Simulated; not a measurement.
# NaSbSe3 (model cell, started as cubic perovskite with Sb in the octahedra): a soft mode frozen in, part 2 of 2

Aim: this structure of NaSbSe3 (model cell, started as cubic perovskite with Sb in the octahedra) is to be tested for unstable modes, and one is followed downhill.

DFT r2SCAN, scalar-relativistic, plane waves, PAW; PAW set soft_1.

So far. Step 4 (The mode frozen in, largest atomic shift 0.6 Å): The run ends at a pressure of 0.39 GPa, with forces up to 0.31 eV/Å. Step 5 (Energy along the mode, all amplitudes (two of the runs …): The lowest of the steps tried is the last one, at 0.6 Å, 58.2 meV/atom below the parent; the bottom of the well need not coincide with a step.

The structure was built from a prototype and need not be the compound's stable phase.

**6. Relaxing from the distorted cell**

Starting from the lowest point found, all atoms and the cell are let go, so that strain and other modes of the same symmetry can join in.

File input.yaml:

```yaml
crystal:
  lattice:
    - [5.3266782176, 0.0, 0.0]
    - [0.0, 5.3266782176, 0.0]
    - [0.0, 0.0, 5.3266782176]
  atoms:
    - { symbol: Na, position: [0.0, -0.1126405567, 0.0] }
    - { symbol: Sb, position: [0.5, 0.4529185626, 0.5] }
    - { symbol: Se, position: [0.5, 0.5569206667, 0.0] }
    - { symbol: Se, position: [0.5, -0.0084581393, 0.5] }
    - { symbol: Se, position: [0.0, 0.5569206667, 0.5] }
kpoints:
  mp_grid: { grid: [8, 8, 8] }
hamiltonian:
  xc: r2scan
  pseudopotentials: { kind: paw, paw: { folder: soft_1 } }
scf:
  occupations: { method: methfessel_paxton, width: 0.2 }
output:
  forces: true
  stress: true
  eigenvalues: true
relax:
  adjacent_minimum: "off"
  f_tol: 0.002
  max_steps: 120
  cell: { stress_tol: 0.03 }
```

Run with:

```
> dft run input.yaml --threads 8 --pin off --max-ram 16384MiB --backend cpu --events-out ev --progress --plain --runs-dir out
```

Numbers of over 12 decimals in the logs are rounded to 6 here.

The log of the run:

```text
[...]
Crystal: 5 atoms, lattice volume = 151.137 Å³
Basis set: ecut = 500 eV, 3887 PW (Γ), exchange–correlation on 160×160×160 points (64 copies of the dense FFT grid, shifted against one another)
Bands: 44, of which v1, the nominal top of the filled ones, is band 36 counted from 1 (35 counted from 0)
Symmetry: 8 space group operations
[...]
k-points: 75 of 512 (time reversal used)
[...]
SCF iter   1: F=—  HF=-24424.158347 eV  |F-HF|=—  |Δ(HF+E_count)|=         —  Δρ=4.26e-2  dr2=2.66e0  dr2_τ=9.05e-3  ethr=3.10e-3  ⟨swp⟩=7.3  Hψ=13286  notcnv=0
[...]
SCF iter   9: F=-24423.231613 eV  HF=-24423.231613 eV  |F-HF|=1.39e-8  |Δ(HF+E_count)|=   4.75e-9  S|Δr|=    0.00e0  Δρ=1.75e-6  dr2=1.25e-8  dr2_τ=8.90e-11  ethr=1.39e-10  ⟨swp⟩=12.6  Hψ=14873  notcnv=0
SCF 1 converged in 9 iterations: F = -24423.231613 eV  dr2 = 1.25e-8
[...]
relax step   1: F+E_penalty+E_count = -24423.23161265 eV  Δ(F+E_penalty+E_count) = +0.000e0 eV  max|allowed force component| = 3.141e-1 eV/Å  Δτ_max = 0.0000 Å  P = +0.391 GPa  Ω = 151.137 Å³  (9 SCF iters, dr2 threshold 1.00e-7 eV, accepted)
Crystal: 5 atoms, lattice volume = 153.357 Å³
Basis set: ecut = 500 eV, 3913 PW (Γ), exchange–correlation on 160×160×160 points (64 copies of the dense FFT grid, shifted against one another)
[...]
SCF iter   8: F=-24423.482811 eV  HF=-24423.482811 eV  |F-HF|=4.99e-8  |Δ(HF+E_count)|=   1.05e-7  S|Δr|=    0.00e0  Δρ=6.13e-6  dr2=7.38e-8  dr2_τ=1.65e-9  ethr=6.94e-10  ⟨swp⟩=7.7  Hψ=15861  notcnv=0
SCF 2 converged in 8 iterations: F = -24423.482811 eV  dr2 = 7.38e-8
relax step   2: F+E_penalty+E_count = -24423.48281054 eV  Δ(F+E_penalty+E_count) = -2.512e-1 eV  max|allowed force component| = 6.260e-1 eV/Å  Δτ_max = 0.1334 Å  P = -0.784 GPa  Ω = 153.357 Å³  energy of the carried Pulay correction = -1.475e-4 eV  (8 SCF iters, dr2 threshold 5.00e-7 eV, accepted)
Crystal: 5 atoms, lattice volume = 152.438 Å³
Basis set: ecut = 500 eV, 3865 PW (Γ), exchange–correlation on 160×160×160 points (64 copies of the dense FFT grid, shifted against one another)
[...]
SCF iter   7: F=-24423.673007 eV  HF=-24423.673007 eV  |F-HF|=1.67e-7  |Δ(HF+E_count)|=   8.02e-7  S|Δr|=    0.00e0  Δρ=9.37e-6  dr2=1.58e-7  dr2_τ=9.79e-9  ethr=6.94e-10  ⟨swp⟩=6.7  Hψ=19976  notcnv=0
SCF 3 converged in 7 iterations: F = -24423.673007 eV  dr2 = 1.58e-7
relax step   3: F+E_penalty+E_count = -24423.67300697 eV  Δ(F+E_penalty+E_count) = -1.902e-1 eV  max|allowed force component| = 4.505e-1 eV/Å  Δτ_max = 0.0961 Å  P = -0.569 GPa  Ω = 152.438 Å³  energy of the carried Pulay correction = -8.672e-5 eV  (7 SCF iters, dr2 threshold 5.00e-7 eV, accepted)
[... from here on, the SCF cycles and remarks between the steps are left out ...]
relax step   4: F+E_penalty+E_count = -24423.83116719 eV  Δ(F+E_penalty+E_count) = -1.582e-1 eV  max|allowed force component| = 2.178e-1 eV/Å  Δτ_max = 0.1390 Å  P = +0.539 GPa  Ω = 151.795 Å³  energy of the carried Pulay correction = -4.396e-5 eV  (7 SCF iters, dr2 threshold 5.00e-7 eV, accepted)
relax step   5: F+E_penalty+E_count = -24423.86673350 eV  Δ(F+E_penalty+E_count) = -3.557e-2 eV  max|allowed force component| = 1.150e0 eV/Å  Δτ_max = 0.0736 Å  P = +0.858 GPa  Ω = 151.010 Å³  energy of the carried Pulay correction = +8.439e-6 eV  (7 SCF iters, dr2 threshold 5.00e-7 eV, accepted)
relax step   6: F+E_penalty+E_count = -24423.90340852 eV  Δ(F+E_penalty+E_count) = -3.668e-2 eV  max|allowed force component| = 4.226e-1 eV/Å  Δτ_max = 0.0521 Å  P = +0.144 GPa  Ω = 155.019 Å³  energy of the carried Pulay correction = -2.564e-4 eV  (7 SCF iters, dr2 threshold 5.00e-7 eV, accepted)
relax step   7: F+E_penalty+E_count = -24423.90959835 eV  Δ(F+E_penalty+E_count) = -6.190e-3 eV  max|allowed force component| = 1.130e-2 eV/Å  Δτ_max = 0.0161 Å  P = +0.054 GPa  Ω = 154.824 Å³  energy of the carried Pulay correction = -2.437e-4 eV  (6 SCF iters, dr2 threshold 5.00e-7 eV, accepted)
relax step   8: F+E_penalty+E_count = -24423.90969568 eV  Δ(F+E_penalty+E_count) = -9.734e-5 eV  max|allowed force component| = 1.362e-2 eV/Å  Δτ_max = 0.0026 Å  P = +0.000 GPa  Ω = 155.176 Å³  energy of the carried Pulay correction = -2.667e-4 eV  (6 SCF iters, dr2 threshold 2.24e-8 eV, accepted)
relax step   9: F+E_penalty+E_count = -24423.90971998 eV  Δ(F+E_penalty+E_count) = -2.430e-5 eV  max|allowed force component| = 2.361e-3 eV/Å  Δτ_max = 0.0023 Å  P = -0.008 GPa  Ω = 155.091 Å³  energy of the carried Pulay correction = -2.611e-4 eV  (5 SCF iters, dr2 threshold 1.16e-8 eV, accepted)
relax step  10: F+E_penalty+E_count = -24423.90972469 eV  Δ(F+E_penalty+E_count) = -4.712e-6 eV  max|allowed force component| = 1.093e-3 eV/Å  Δτ_max = 0.0009 Å  P = +0.003 GPa  Ω = 155.044 Å³  energy of the carried Pulay correction = -2.580e-4 eV  (6 SCF iters, dr2 threshold 3.48e-10 eV, accepted)
relax step  11: F+E_penalty+E_count = -24423.91281817 eV  Δ(F+E_penalty+E_count) = -3.093e-3 eV  max|allowed force component| = 6.988e-4 eV/Å  Δτ_max = 0.0000 Å  P = +0.019 GPa  Ω = 155.044 Å³  stress off target by 5.77e-2 GPa  SCF on the basis re-selected at this cell (its energy is not comparable with the rows above)  (9 SCF iters)
relax step  12: F+E_penalty+E_count = -24423.91285045 eV  Δ(F+E_penalty+E_count) = -3.228e-5 eV  max|allowed force component| = 1.170e-3 eV/Å  Δτ_max = 0.0028 Å  P = +0.002 GPa  Ω = 155.230 Å³  energy of the carried Pulay correction = -1.228e-5 eV  (5 SCF iters, dr2 threshold 8.33e-9 eV, accepted)
[...]
SCF iter   1: F=—  HF=-24423.912861 eV  |F-HF|=—  |Δ(HF+E_count)|=         —  Δρ=1.82e-5  dr2=1.75e-8  dr2_τ=7.26e-10  ethr=9.44e-8  ⟨swp⟩=4.0  Hψ=22339  notcnv=0
eigensolver tolerance schedule: the retry pair's looser diagonalisation over-reported the residual by 3887.38 of it (diagonalisation noise at 0.13 of the residual, at the tolerance the schedule requests for it); recorded, not acted on — ethr = c·dr2/N_el stays at c = 1.0e-1
[...]
SCF iter   2: F=—  HF=-24423.912863 eV  |F-HF|=—  |Δ(HF+E_count)|=   2.66e-6  S|Δr|=    0.00e0  Δρ=1.51e-6  dr2=9.84e-9  dr2_τ=1.23e-10  ethr=2.43e-11  ⟨swp⟩=3.1  Hψ=7284  notcnv=0
[...]
SCF iter   5: F=-24423.912863 eV  HF=-24423.912863 eV  |F-HF|=1.46e-11  |Δ(HF+E_count)|=  5.68e-10  S|Δr|=    0.00e0  Δρ=5.79e-8  dr2=9.21e-12  dr2_τ=2.95e-13  ethr=1.00e-12  ⟨swp⟩=9.1  Hψ=17552  notcnv=0
SCF 13 converged in 5 iterations: F = -24423.912863 eV  dr2 = 9.21e-12
relax step  13: F+E_penalty+E_count = -24423.91286318 eV  Δ(F+E_penalty+E_count) = -1.274e-5 eV  max|allowed force component| = 1.113e-3 eV/Å  Δτ_max = 0.0000 Å  P = +0.002 GPa  Ω = 155.230 Å³  stress off target by 9.36e-3 GPa  SCF on the basis re-selected at this cell (its energy is not comparable with the rows above)  (5 SCF iters)
[...]
SCF converged after 5 iterations
[...]
Free energy (F): -24423.912863 eV
[...]
Internal energy: -24423.895899 eV  (E = F + TS)
E sigma→0 (E₀):  -24423.908622 eV
Entropy (-TS):   -0.016964 eV (-3.393 meV/atom)
Fermi energy:    4.731627 eV
[...]
--- Forces (eV/Å), atoms counted from 1 ---
  atom   1  Na     0.00000000     0.00088777     0.00000000
  atom   2  Sb     0.00000000    -0.00016236     0.00000000
  atom   3  Se     0.00000000     0.00019724     0.00000000
  atom   4  Se     0.00000000    -0.00111151     0.00000000
  atom   5  Se    -0.00000000     0.00019724    -0.00000000
  max |Σ_I F_I| component: 8.37e-6 eV/Å
--- Stress (GPa, compression-positive) ---
       -0.001322      -0.000000       0.000000
       -0.000000       0.009362       0.000000
        0.000000       0.000000      -0.001322
  P = ⅓ Tr σ = 0.0022 GPa (0.022 kbar)
--- Band table (eV; the first three rows and the last of 75) ---
  k-point 0: bands = [... 32 lower, 3.4969, 3.7030, 3.7030, 4.1814, 4.1814, 7.3447, 7.8792, 7.8792, ... 4 higher]
  k-point 1: bands = [... 32 lower, 3.4005, 3.5991, 3.6898, 4.0352, 4.2480, 7.5504, 7.9099, 8.0231, ... 4 higher]
  k-point 2: bands = [... 32 lower, 3.3307, 3.4209, 3.5071, 3.8514, 4.6691, 7.9370, 7.9916, 8.4338, ... 4 higher]
  k-point 74: bands = [... 32 lower, 4.0112, 4.0112, 4.1464, 4.9712, 5.5371, 7.3140, 7.3140, 8.1487, ... 4 higher]
--- Relaxed structure (11 steps of the walk, 11 accepted, 2 SCFs on fresh bases) ---
  F+E_penalty+E_count = -24423.91286318 eV   max|allowed force component| = 1.113e-3 eV/Å   (the final SCF, on the basis selected at the relaxed cell)
  cell:  # Å, volume = 155.2295 Å³
    - [4.895042, 0, 0.0]
    - [0, 6.478307, 0.0]
    - [0, 0.0, 4.895042]
  atoms:
    - { symbol: Na, position: [0, -0.122426, 0.0] }
    - { symbol: Sb, position: [0.5, 0.401880, 0.5] }
    - { symbol: Se, position: [0.5, 0.570025, 0.0] }
    - { symbol: Se, position: [0.5, 0.026157, 0.5] }
    - { symbol: Se, position: [0, 0.570025, 0.5] }
```

The job ended after 2.7 min (8 threads of Arm Neoverse V2, shared host; peak memory 1.2 GiB).

The steps of the relaxation:

| step | energy less that of the first step (eV) | largest force component (eV/Å) | pressure (GPa) | volume (Å³) |
| --- | --- | --- | --- | --- |
| 1 | 0.0000 | 0.3141 | 0.39 | 151.14 |
| 2 | -0.2512 | 0.6260 | -0.78 | 153.36 |
| 3 | -0.4414 | 0.4505 | -0.57 | 152.44 |
| 4 | -0.5996 | 0.2178 | 0.54 | 151.80 |
| 5 | -0.6351 | 1.1495 | 0.86 | 151.01 |
| 6 | -0.6718 | 0.4226 | 0.14 | 155.02 |
| 7 | -0.6780 | 0.0113 | 0.05 | 154.82 |
| 8 | -0.6781 | 0.0136 | 0.00 | 155.18 |
| 9 | -0.6781 | 0.0024 | -0.01 | 155.09 |
| 10 | -0.6781 | 0.0011 | 0.00 | 155.04 |
| 11* | -0.6812 | 0.0007 | 0.02 | 155.04 |
| 12 | -0.6812 | 0.0012 | 0.00 | 155.23 |
| 13* | -0.6813 | 0.0011 | 0.00 | 155.23 |

Relaxation steps marked * repeat the geometry before them on a plane-wave basis chosen anew for their cell, so energy and pressure can jump there.

The run keeps the 8 symmetry operations that it works with, so distortions that break them were not tested.

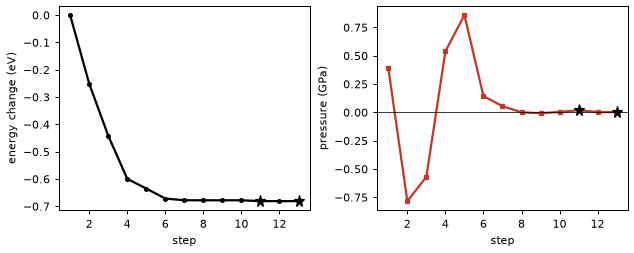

Energy and pressure along the relaxation. Stars mark steps on a basis chosen anew.

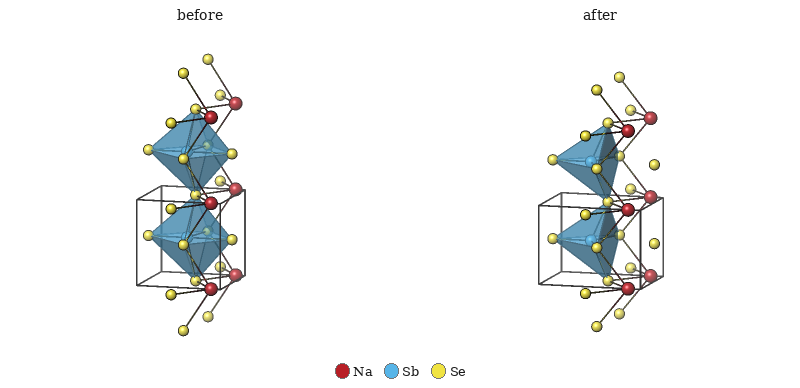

The structure before and after the relaxation, drawn at the same scale. Bonds to atoms that aren't drawn are left out.

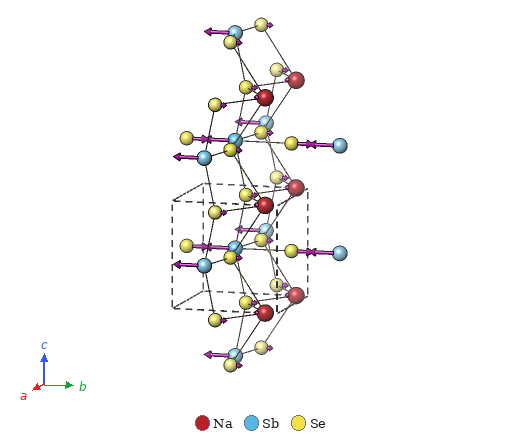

Displacements in the relaxation, exaggerated, measured against the changing cell; the longest in the cell stands for 0.33 Å. 1×1×2 cells are drawn. Some periodic images of atoms are drawn too.

```csv
cell as run,before,after,change
a (Å),5.327,4.895,-8.1 %
b (Å),5.327,6.478,+21.6 %
c (Å),5.327,4.895,-8.1 %
volume (Å³/atom),30.23,31.05,+2.7 %
```

The atoms that moved most (Å, as changes of fractional coordinates times the final cell):

| atom | dx | dy | dz | length |
| --- | --- | --- | --- | --- |
| Sb2 | 0.000 | -0.331 | 0.000 | 0.331 |
| Se4 | 0.000 | 0.224 | 0.000 | 0.224 |
| Se3 | 0.000 | 0.085 | 0.000 | 0.085 |
| Se5 | 0.000 | 0.085 | 0.000 | 0.085 |
| Na1 | 0.000 | -0.063 | 0.000 | 0.063 |

The relaxed structure:

```xyz
5
Lattice="4.8950 0.0000 0.0000 0.0000 6.4783 0.0000 0.0000 0.0000 4.8950" Properties=species:S:1:pos:R:3 pbc="T T T"
Na    0.0000   -0.7931    0.0000
Sb    2.4475    2.6035    2.4475
Se    2.4475    3.6928    0.0000
Se    2.4475    0.1695    2.4475
Se    0.0000    3.6928    2.4475
```

Numbers from this step:

```
pressure        : 0.002239 GPa
volume per atom : 31.05 Å³
```

The distorted start has space group P4mm; the relaxation ends in P4mm.

**7. The new phase in its own primitive cell**

The relaxed structure is symmetrised, reduced to its primitive cell and relaxed tightly, as its phonons need.

input.yaml, the sections that differ from step 6:

```yaml
crystal:
  lattice:
    - [4.8950419759, 0.0, 0.0]
    - [0.0, 4.8950419759, 0.0]
    - [0.0, 0.0, 6.4783072736]
  atoms:
    - { symbol: Na, position: [0.0, 0.0, 0.1224256031] }
    - { symbol: Sb, position: [0.5, 0.5, 0.5981199736] }
    - { symbol: Se, position: [0.5, 0.0, 0.4299748885] }
    - { symbol: Se, position: [0.5, 0.5, 0.9738434463] }
    - { symbol: Se, position: [0.0, 0.5, 0.4299748885] }
kpoints:
  mp_grid: { grid: [8, 8, 6] }
relax:
  adjacent_minimum: "off"
  f_tol: 0.001
  max_steps: 60
  cell: { stress_tol: 0.01 }
# hamiltonian, scf, output: as in step 6
```

The log of the run:

```text
[...]
Crystal: 5 atoms, lattice volume = 155.230 Å³
Basis set: ecut = 500 eV, 3935 PW (Γ), exchange–correlation on 144×144×192 points (64 copies of the dense FFT grid, shifted against one another)
Bands: 44, of which v1, the nominal top of the filled ones, is band 36 counted from 1 (35 counted from 0)
Symmetry: 8 space group operations
[...]
--- Relaxed structure (1 steps of the walk, 1 accepted, 1 SCFs on fresh bases) ---
[...]
cell:  # Å, volume = 155.2295 Å³
    - [4.8950419759, 0.0, 0.0]
    - [0.0, 4.8950419759, 0.0]
    - [0.0, 0.0, 6.4783072736]
  atoms:
    - { symbol: Na, position: [0.0, 0.0, 0.122426] }
    - { symbol: Sb, position: [0.5, 0.5, 0.598120] }
    - { symbol: Se, position: [0.5, 0.0, 0.429975] }
    - { symbol: Se, position: [0.5, 0.5, 0.973843] }
    - { symbol: Se, position: [0.0, 0.5, 0.429975] }
[key lines of the parts left out:]
SCF converged after 6 iterations
Free energy (F): -24423.912830 eV
Fermi energy:    4.731853 eV
P = ⅓ Tr σ = 0.0019 GPa (0.019 kbar)
```

Elapsed: 22 s, on 8 threads; peak memory 1.1 GiB; 2.8 min of CPU time.

Little changed from the start: no atom moved by 0.005 Å and no cell edge by 0.1 %.

Numbers from this step:

```yaml
pressure: 0.001925 GPa
```

The largest force component left is 0.82 meV/Å and the pressure is 0.002 GPa, within the tolerances set. The cell now holds 31.05 Å³/atom.

**8. Modes of the new phase, k-mesh 8×8×6**

A relaxed structure may still be a saddle point, so its zone-centre modes are computed. No field response is asked, since the mesh shows no gap.

Edit input.yaml of step 7 so:

```diff
@@ -19,9 +19,4 @@
 output:
-  forces: true
-  stress: true
   eigenvalues: true
-relax:
-  adjacent_minimum: "off"
-  f_tol: 0.001
-  max_steps: 60
-  cell: { stress_tol: 0.01 }
+phonons:
+  method: dfpt
```

The log of the run:

```text
[...]
Crystal: 5 atoms, lattice volume = 155.230 Å³
Basis set: ecut = 500 eV, 3935 PW (Γ), exchange–correlation on 288×288×384 points (512 copies of the dense FFT grid, shifted against one another)
Bands: 44, of which v1, the nominal top of the filled ones, is band 36 counted from 1 (35 counted from 0)
Symmetry: 8 space group operations
k-points: 196 of 384 (irreducible under 1 space group operation, time reversal used)
[...]
SCF iter   1: F=—  HF=-24424.957984 eV  |F-HF|=—  |Δ(HF+E_count)|=         —  Δρ=4.34e-2  dr2=3.07e0  dr2_τ=1.07e-2  ethr=3.10e-3  ⟨swp⟩=7.2  Hψ=34418  notcnv=0
[...]
SCF iter  13: F=-24423.912831 eV  HF=-24423.912831 eV  |F-HF|=7.28e-12  |Δ(HF+E_count)|=  1.46e-11  S|Δr|=    0.00e0  Δρ=3.56e-8  dr2=3.01e-12  dr2_τ=7.99e-14  ethr=1.00e-12  ⟨swp⟩=14.7  Hψ=49075  notcnv=0
SCF 1 converged in 13 iterations: F = -24423.912831 eV  dr2 = 3.01e-12
[...]
SCF converged after 13 iterations
[...]
Free energy (F): -24423.912831 eV
[...]
Internal energy: -24423.895902 eV  (E = F + TS)
E sigma→0 (E₀):  -24423.908599 eV
Entropy (-TS):   -0.016929 eV (-3.386 meV/atom)
Fermi energy:    4.731854 eV
[...]
--- Band table (eV; the first three rows and the last of 196) ---
  k-point 0: bands = [... 32 lower, 3.4969, 3.7030, 3.7030, 4.1815, 4.1815, 7.3447, 7.8792, 7.8792, ... 4 higher]
  k-point 1: bands = [... 32 lower, 3.4808, 3.5919, 3.5919, 4.2019, 4.2019, 7.6351, 8.1118, 8.1118, ... 4 higher]
  k-point 2: bands = [... 32 lower, 3.4001, 3.4001, 3.4492, 4.2257, 4.2257, 8.1544, 8.6205, 8.6205, ... 4 higher]
  k-point 195: bands = [... 32 lower, 4.0112, 4.0112, 4.1465, 4.9712, 5.5373, 7.3139, 7.3139, 8.1487, ... 4 higher]
[...]
k mesh reduced under 1 symmetry operation, with k and −k counted as one. Each operation leaves every solved perturbation unchanged. A smaller set is not considered because the functional reads the kinetic-energy density
  ASR residual: 5.873e-5 → 0.000e0 eV/Å²; symmetrization residual: 1.917e-5 eV/Å²
  ASR residual per site (eV/Å²): 3.87e-5 1.20e-5 5.87e-5 5.02e-5 5.87e-5
[...]
```

The job ended after 11 min (8 threads; peak memory 11 GiB; 83 min of CPU time).

This step gave:

* sum-rule residual before enforcement: 5.87e-5 eV/Å²
* point group: 4mm
* highest optical mode at the zone centre (no LO-TO term): 274.6 cm⁻¹
* lowest optical zone-centre mode: -26.79 cm⁻¹

Patterns of degenerate modes are one choice out of their space. The modes at Γ (shares of kinetic energy by element, %) (negative means imaginary):

```
mode  frequency (cm⁻¹)  symmetry  Na %  Sb %  Se %
   1             -26.8         E    29    11    60
   2             -26.8         E    29    11    60
   3               0.0  acoustic     6    32    62
   4               0.0  acoustic     6    32    62
   5               0.0  acoustic     6    32    62
   6              53.1         E     1    20    79
   7              53.1         E     1    20    79
   8              86.4         E    64     1    35
   9              86.4         E    64     1    35
  10              97.7        B1     0     0   100
  11             106.0        A1    93     0     7
  12             149.6         E     0    37    63
  13             149.6         E     0    37    63
  14             152.7        A1     1    15    84
  15             274.6        A1     1    53    47
```

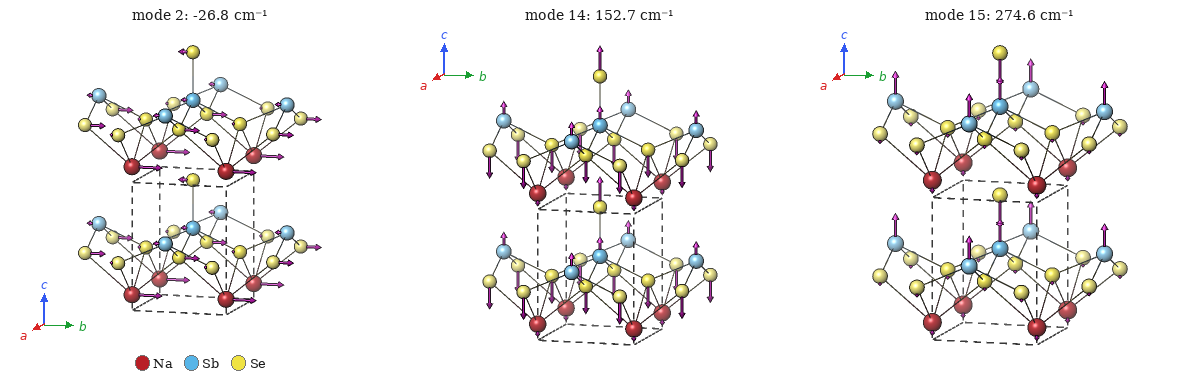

Displacement patterns of modes 2, 14 and 15 at Γ; arrows are exaggerated. 1×1×2 cells are drawn. Some periodic images of atoms are drawn too.

Before it was imposed, the acoustic sum rule was missed by 5.9e-5 eV/Å². Small misses are needed for a sound result but don't prove that mesh and cutoff are converged. The lowest optical mode is imaginary, 26.8i cm⁻¹, so the energy falls along it.

**9. Outcome**

```
unstable mode of the parent                                                      : q = (0, 0, 0), 86i cm⁻¹
depth at the lowest point sampled                                                : 58.2 meV/atom
largest atomic shift at that point                                               : 0.6 Å
space group reached (within 0.01 Å)                                              : P4mm
energy gained over the parent (first relaxation, on the mesh of the frozen mode) : 193 meV/atom
volume per atom, phase reached                                                   : 31.0 Å³
lowest optical zone-centre mode, phase reached                                   : -26.8 cm⁻¹
highest optical mode at the zone centre (no LO-TO term), phase reached           : 275 cm⁻¹
```

Along this mode the structure falls into P4mm, 193 meV/atom below the parent. At the parent's cell the well is 58.2 meV/atom deep on the steps tried, with its lowest point at a shift of 0.6 Å. That is the last step tried, so the steps alone don't bracket the bottom of the well. Relaxing atoms and cell changes the gain by +135.24 meV/atom against the lowest step (energies at zero smearing). Most of the total comes from this relaxation. The new phase still has an imaginary mode at the zone centre of its cell, so it is a saddle point on the way to a lower structure. Of the 4 patterns followed to their end from this parent, this one ends 53.2 meV/atom above the lowest, Amm2. Each path keeps the symmetry of its pattern, so a lower phase may lie along a pattern not tried. With no gap, or one that is small against the smearing, the frequencies hang on the k mesh and the smearing, most of all near Kohn anomalies. Spin-orbit coupling is left out, which can matter for the heavy elements here. The starting cell was built on a prototype and not taken from a measurement, so the phase need not exist.

[Logs are printed without paths, hosts, clocks, repeated set-up lines and the standing remarks that a program may print on its own settings, such as how far it seeks lower states.]

[Hosts, paths, dates, database ids (printed as entryN), source tags and the programs' standing remarks are cut or masked in the printed files.]
